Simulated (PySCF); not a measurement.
## Electronic structure of CHLaO₂ (charge +2) in real space

Input file:

```
mol = gto.M(atom='''
La    -0.00000    -0.00000    -0.39071
O      1.10140    -0.00000     1.60331
O     -1.10140     0.00000     1.60331
C     -0.00000    -0.00000     2.28837
H      0.00000    -0.00000     3.40470''',
    basis={'La': 'lcecp-1-SVP', 'O': 'def2-SVP', 'C': 'def2-SVP', 'H': 'def2-SVP'},
    ecp={'La': 'lcecp-1-SVP'},
    charge=2, spin=0)
mf = dft.RKS(mol, xc='B88,P86')
mf.grids.atom_grid = (75, 302)  # f atoms: at least (60, 302), unpruned
mf = mf.density_fit()  # La AutoAux, O def2-universal-JKFIT, C def2-universal-JKFIT, H def2-universal-JKFIT
mf.conv_tol = 1e-09; mf.max_cycle = 55
mf.kernel(dm0)
```

Command:

```sh
OMP_NUM_THREADS=2 python run.py
```

Core potentials replace the inner electrons of La.

Theory: RKS BP86, La lcecp-1-SVP with ECP46, O def2-SVP, C def2-SVP, H def2-SVP; non-relativistic Hamiltonian with scalar-relativistic core potentials where named; density fitting in PySCF 2.14.0.

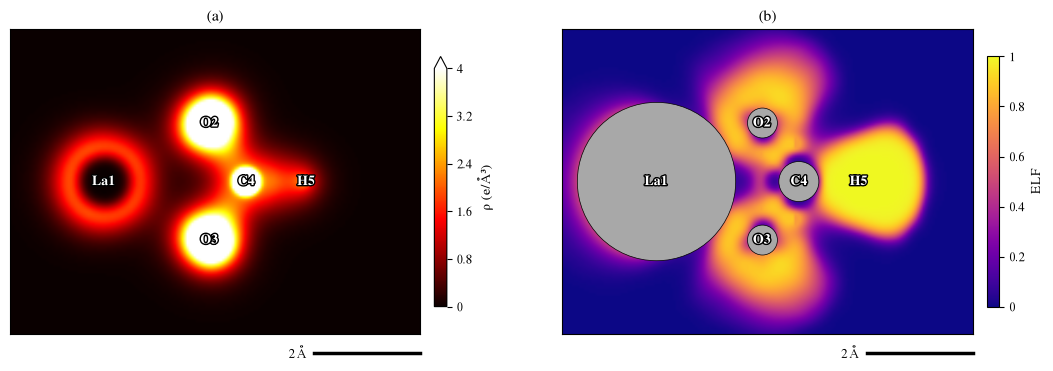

Figure 1. (a) electron density; (b) ELF on the molecular plane. Grey discs cover the atomic cores in the ELF map.

> What does the map show?

- The section cuts through La, O, C and H sites.
- C–O (1.30 Å): ρ is about 2.7 e/Å³ halfway; the ELF peaks at about 0.85 between the atoms (a short, strongly polar bond).
- La–O (2.28 Å): ρ at the midpoint is about 0.62 e/Å³; the ELF is about 0.35 at the midpoint: a closed-shell, largely ionic contact.
- C–La (2.68 Å): ρ is about 0.31 e/Å³ halfway; the ELF is about 0.10 at the midpoint.
- C–H (1.12 Å): ρ at the midpoint is about 2.1 e/Å³; the ELF is about 1 at the midpoint (a covalent bond by its length).

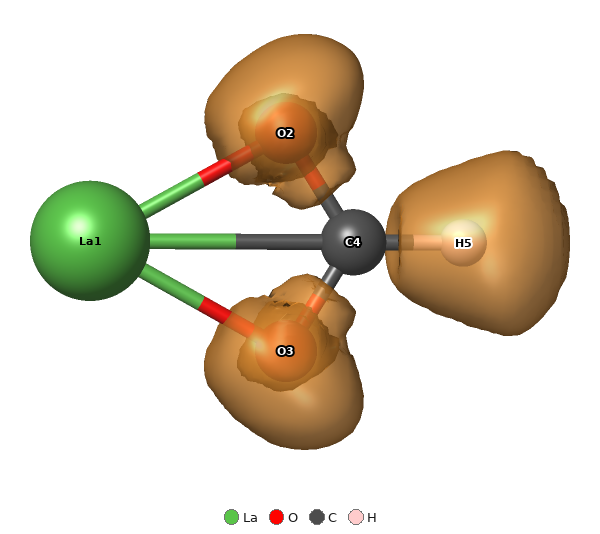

Figure 2. Isosurface of the electron localisation function at 0.75 (orange), seen at a tilt. Only the valence region is drawn (cores and ρ < 0.01 e/Å³ removed).

> Describe the localisation domains.

At this value the surface marks out one region around a hydrogen nucleus and two regions on O in which the atom's valence shell and bonds are merged.

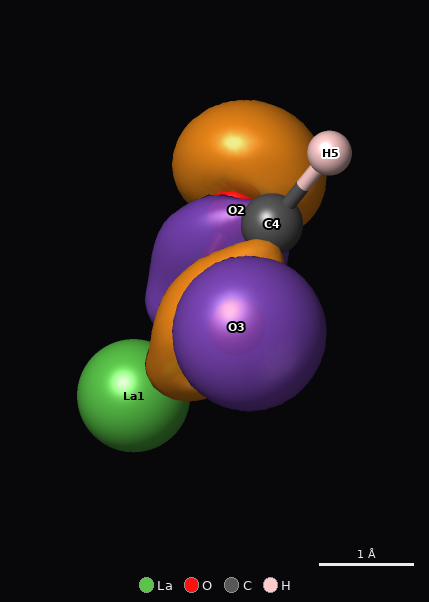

Figure 3. One frontier orbital at ±0.15 Å⁻³ᐟ² (orange and purple are the two phases), seen at an oblique angle.

> Which orbital is it: HOMO or LUMO?

The HOMO, at −18.16 eV. By Hirshfeld shares it lies mainly on O2 (about 40 %) and O3 (about 40 %); it is symmetric in the molecular plane (an in-plane orbital: σ, lone-pair or in-plane π type); largely a combination of lone pairs on O2 and O3.

Run time: the PySCF run behind this (5 atoms in its input) took 6.5 s on 2 threads of Arm Neoverse V1. The host was shared with other jobs.
